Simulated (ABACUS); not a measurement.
NaLaMnMoO6: band-structure run (part 1 of 2)

System: NaLaMnMoO6 (I-4, 10 atoms in the cell).
Method: Kohn-Sham DFT of a periodic cell, M06-L, SG15 ONCV 1.2 PBE (ABACUS 3.10.1).

The structure was built on a prototype by a generator; it need not be a known phase. The run did not end well.

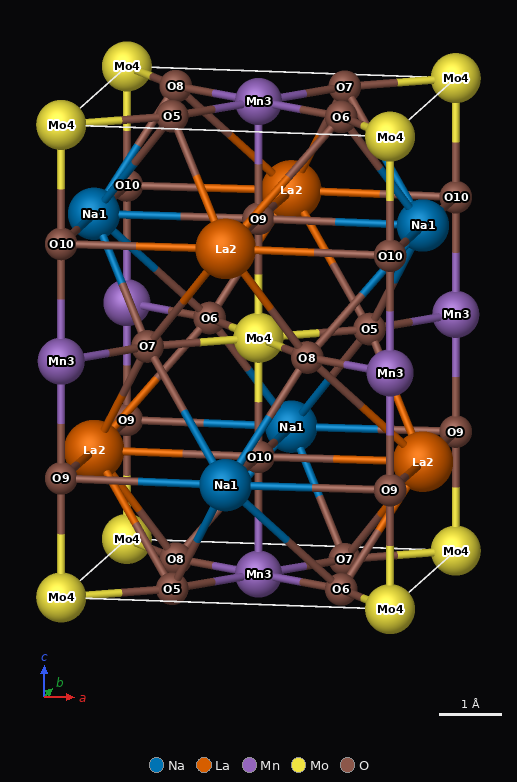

**Figure 1.** The structure (ball-and-stick view of the cell 2 times as large as that of the calculation, set on its symmetry axes, seen slightly off an axis; atoms are numbered from 1 in the order of the input). An atom can appear more than once, as a periodic image.

**Input file**
```
INPUT_PARAMETERS
suffix              NaLaMnMoO6
calculation         scf
basis_type          pw
pseudo_dir          ./
symmetry            1
dft_functional      MGGA_X_M06_L+MGGA_C_M06_L
ecutwfc             128
pseudo_rcut         7
nspin               2
nbands              61
ks_solver           dav
smearing_method     fd
smearing_sigma      0.00367493
scf_thr             1e-08
scf_nmax            100
mixing_type         broyden
mixing_beta         0.4
cal_force           1
cal_stress          1
mixing_tau          1
out_chg             1
kpar                4
```

**File STRU**
```
ATOMIC_SPECIES
Na 22.9898 Na_ONCV_PBE-1.2.upf
La 138.9055 La_ONCV_PBE-1.2.upf
Mn 54.9380 Mn_ONCV_PBE-1.2.upf
Mo 95.9500 Mo_ONCV_PBE-1.2.upf
O 15.9990 O_ONCV_PBE-1.2.upf

LATTICE_CONSTANT
1.8897261246

LATTICE_VECTORS
-2.7229400000 2.7229400000 3.8988900000
2.7229400000 -2.7229400000 3.8988900000
2.7229400000 2.7229400000 -3.8988900000

ATOMIC_POSITIONS
Cartesian

Na
0.0
1
2.7229400000 0.0000000000 1.9494450000 1 1 1 mag 0

La
0.0
1
0.0000000000 2.7229400000 1.9494450000 1 1 1 mag 0

Mn
0.0
1
0.0000000000 0.0000000000 3.8988900000 1 1 1 mag 4

Mo
0.0
1
0.0000000000 0.0000000000 0.0000000000 1 1 1 mag 1

O
0.0
6
1.6123072328 1.1308369820 0.0000779778 1 1 1 mag 0
1.5921030180 -1.1106327672 3.8988120222 1 1 1 mag 0
1.1106327672 1.5921030180 3.8989679778 1 1 1 mag 0
1.1308369820 3.8335727672 -0.0000779778 1 1 1 mag 0
0.0000000000 0.0000000000 1.9645726932 1 1 1 mag 0
0.0000000000 0.0000000000 5.8332073068 1 1 1 mag 0
```

**File KPT**
```
K_POINTS
0
Gamma
4 4 4 0 0 0
```

Launch command:
```bash
OMP_NUM_THREADS=1 mpirun -np 4 abacus > log
```

**Log**
```
ABACUS v3.10.1

               Atomic-orbital Based Ab-initio Computation at UStc

 ------------------------------------------------------------------------------------

 READING GENERAL INFORMATION
                           global_out_dir = OUT.NaLaMnMoO6/
                           global_in_card = INPUT
                               pseudo_dir = ./
                              orbital_dir =
                                    DSIZE = 4
                                    GSIZE = 1

 READING UNITCELL INFORMATION
                                    ntype = 5
                  lattice constant (Bohr) = 1.88973
              lattice constant (Angstrom) = 1

 READING ATOM TYPE 1
                               atom label = Na
                      L=0, number of zeta = 1
                      L=1, number of zeta = 1
                      L=2, number of zeta = 1
             number of atom for this type = 1
               magnetization of element 1 = 0

 READING ATOM TYPE 2
                               atom label = La
                      L=0, number of zeta = 1
                      L=1, number of zeta = 1
                      L=2, number of zeta = 1
             number of atom for this type = 1
               magnetization of element 2 = 0

 READING ATOM TYPE 3
                               atom label = Mn
                      L=0, number of zeta = 1
                      L=1, number of zeta = 1
                      L=2, number of zeta = 1
             number of atom for this type = 1
               magnetization of element 3 = 4

 READING ATOM TYPE 4
                               atom label = Mo
                      L=0, number of zeta = 1
                      L=1, number of zeta = 1
                      L=2, number of zeta = 1
             number of atom for this type = 1
               magnetization of element 4 = 1

 READING ATOM TYPE 5
                               atom label = O
                      L=0, number of zeta = 1
                      L=1, number of zeta = 1
                      L=2, number of zeta = 1
             number of atom for this type = 6
               magnetization of element 5 = 0

                        TOTAL ATOM NUMBER = 10
CARTESIAN COORDINATES ( UNIT =       1.889726124600 Bohr ).
    atom                   x                   y                   z     mag                  vx                  vy                  vz
tauc_Na1            2.7229400000       -0.0000000000        1.9494450000  0.0000        0.0000000000        0.0000000000        0.0000000000
tauc_La1           -0.0000000000        2.7229400000        1.9494450000  0.0000        0.0000000000        0.0000000000        0.0000000000
tauc_Mn1            0.0000000000        0.0000000000        3.8988900000  4.0000        0.0000000000        0.0000000000        0.0000000000
tauc_Mo1            0.0000000000        0.0000000000        0.0000000000  1.0000        0.0000000000        0.0000000000        0.0000000000
tauc_O1            1.6123072328        1.1308369820        0.0000779778  0.0000        0.0000000000        0.0000000000        0.0000000000
tauc_O2            1.5921030180       -1.1106327672        3.8988120222  0.0000        0.0000000000        0.0000000000        0.0000000000
tauc_O3            1.1106327672        1.5921030180        3.8989679778  0.0000        0.0000000000        0.0000000000        0.0000000000
tauc_O4            1.1308369820        3.8335727672       -0.0000779778  0.0000        0.0000000000        0.0000000000        0.0000000000
tauc_O5            0.0000000000        0.0000000000        1.9645726932  0.0000        0.0000000000        0.0000000000        0.0000000000
tauc_O6            0.0000000000        0.0000000000        5.8332073068  0.0000        0.0000000000        0.0000000000        0.0000000000

                          Volume (Bohr^3) = 780.322
                             Volume (A^3) = 115.632

 Lattice vectors: (Cartesian coordinate: in unit of a_0)
             -2.72294            +2.72294            +3.89889
             +2.72294            -2.72294            +3.89889
             +2.72294            +2.72294            -3.89889
 Reciprocal vectors: (Cartesian coordinate: in unit of 2 pi/a_0)
                   +0           +0.183625           +0.128242
            +0.183625                  +0           +0.128242
            +0.183625           +0.183625                  +0
 The esolver type has been set to : ksdft_pw

                PAO radial cut off (Bohr) = 7

 Read in pseudopotential file is Na_ONCV_PBE-1.2.upf
                     pseudopotential type = NC
          exchange-correlation functional = PBE
                 nonlocal core correction = 0
                        valence electrons = 9
                                     lmax = 1
                           number of zeta = 0
                     number of projectors = 4
                           L of projector = 0
                           L of projector = 0
                           L of projector = 1
                           L of projector = 1
 XC functional updated to : MGGA_X_M06_L+MGGA_C_M06_L
          exchange-correlation functional = MGGA_X_M06_L+MGGA_C_M06_L
                PAO radial cut off (Bohr) = 7

 Read in pseudopotential file is La_ONCV_PBE-1.2.upf
                     pseudopotential type = NC
          exchange-correlation functional = PBE
                 nonlocal core correction = 0
                        valence electrons = 11
                                     lmax = 3
                           number of zeta = 0
                     number of projectors = 8
                           L of projector = 0
                           L of projector = 0
                           L of projector = 1
                           L of projector = 1
                           L of projector = 2
                           L of projector = 2
                           L of projector = 3
                           L of projector = 3
 XC functional updated to : MGGA_X_M06_L+MGGA_C_M06_L
          exchange-correlation functional = MGGA_X_M06_L+MGGA_C_M06_L
                PAO radial cut off (Bohr) = 7

 Read in pseudopotential file is Mn_ONCV_PBE-1.2.upf
                     pseudopotential type = NC
          exchange-correlation functional = PBE
                 nonlocal core correction = 0
                        valence electrons = 15
                                     lmax = 2
                           number of zeta = 0
                     number of projectors = 6
                           L of projector = 0
                           L of projector = 0
                           L of projector = 1
                           L of projector = 1
                           L of projector = 2
                           L of projector = 2
 XC functional updated to : MGGA_X_M06_L+MGGA_C_M06_L
          exchange-correlation functional = MGGA_X_M06_L+MGGA_C_M06_L
                PAO radial cut off (Bohr) = 7

 Read in pseudopotential file is Mo_ONCV_PBE-1.2.upf
                     pseudopotential type = NC
          exchange-correlation functional = PBE
                 nonlocal core correction = 0
                        valence electrons = 14
                                     lmax = 2
                           number of zeta = 0
                     number of projectors = 6
                           L of projector = 0
                           L of projector = 0
                           L of projector = 1
                           L of projector = 1
                           L of projector = 2
                           L of projector = 2
 XC functional updated to : MGGA_X_M06_L+MGGA_C_M06_L
          exchange-correlation functional = MGGA_X_M06_L+MGGA_C_M06_L
                PAO radial cut off (Bohr) = 7

 Read in pseudopotential file is O_ONCV_PBE-1.2.upf
                     pseudopotential type = NC
          exchange-correlation functional = PBE
                 nonlocal core correction = 0
                        valence electrons = 6
                                     lmax = 1
                           number of zeta = 0
                     number of projectors = 4
                           L of projector = 0
                           L of projector = 0
                           L of projector = 1
                           L of projector = 1
 XC functional updated to : MGGA_X_M06_L+MGGA_C_M06_L
          exchange-correlation functional = MGGA_X_M06_L+MGGA_C_M06_L
     initial pseudo atomic orbital number = 0
 The readin total magnetization is 5

 SETUP THE ELECTRONS NUMBER
            electron number of element Na = 9
      total electron number of element Na = 9
            electron number of element La = 11
      total electron number of element La = 11
            electron number of element Mn = 15
      total electron number of element Mn = 15
            electron number of element Mo = 14
      total electron number of element Mo = 14
             electron number of element O = 6
       total electron number of element O = 36
            AUTOSET number of electrons:  = 85
                           occupied bands = 43
                                   NBANDS = 61
                                   NLOCAL = 90

%%%%%%%%%%%%%%%%%%%%%%%%%%%%%%%%%%%%%%%%%%%%%%%%%%%%%%%%%%%%%%%%%%%%%%%%%%%%%%%%%%%%%%%%%%%%%%%%%%%%%%%%%%
 Warning: the number of valence electrons in pseudopotential > 1 for Na: [Ne] 3s1
 Warning: the number of valence electrons in pseudopotential > 3 for La: [Xe] 5d1 6s2
 Warning: the number of valence electrons in pseudopotential > 7 for Mn: [Ar] 3d5 4s2
 Warning: the number of valence electrons in pseudopotential > 6 for Mo: [Kr] 4d5 5s1
 Pseudopotentials with additional electrons can yield (more) accurate outcomes, but may be less efficient.
 If you're confident that your chosen pseudopotential is appropriate, you can safely ignore this warning.
%%%%%%%%%%%%%%%%%%%%%%%%%%%%%%%%%%%%%%%%%%%%%%%%%%%%%%%%%%%%%%%%%%%%%%%%%%%%%%%%%%%%%%%%%%%%%%%%%%%%%%%%%%

 SETUP THE PLANE WAVE BASIS
 energy cutoff for charge/potential (unit:Ry) = 512
            fft grid for charge/potential = [ 75, 75, 75 ]
                        fft grid division = [ 1, 1, 1 ]
        big fft grid for charge/potential = [ 75, 75, 75 ]
                                     nbxx = 421875
                                     nrxx = 421875

 SETUP PLANE WAVES FOR CHARGE/POTENTIAL
                    number of plane waves = 152701
                         number of sticks = 4377

 PARALLEL PW FOR CHARGE/POTENTIAL
     PROC   COLUMNS(POT)             PW
        1           4377         152701
 --------------- sum -------------------
        1           4377         152701
                            number of |g| = 8150
                                  max |g| = 46.3115
                                  min |g| = 0

----------- Double Check Mixing Parameters Begin ------------
mixing_type: broyden
mixing_beta: 0.4
mixing_gg0: 1
mixing_gg0_min: 0.1
mixing_beta_mag: 1.6
mixing_gg0_mag: 0
mixing_ndim: 8
----------- Double Check Mixing Parameters End ------------

 LATTICE VECTORS: (CARTESIAN COORDINATE: IN UNIT OF A0)
             -2.72294            +2.72294            +3.89889
             +2.72294            -2.72294            +3.89889
             +2.72294            +2.72294            -3.89889
                       right hand lattice = 1
                                   NORM_A = 5.47998
                                   NORM_B = 5.47998
                                   NORM_C = 5.47998
                           ALPHA (DEGREE) = 120.411
                           BETA  (DEGREE) = 120.411
                           GAMMA (DEGREE) = 89.2892

 The lattice vectors have been changed (STRU_SIMPLE.cif)
```

Run time: the M06-L band structure behind this (10 atoms in its input) was stopped at its time limit after 23 min of wall time on 4 MPI ranks of AMD EPYC 7R43 (Zen 3). The host was shared with other jobs.
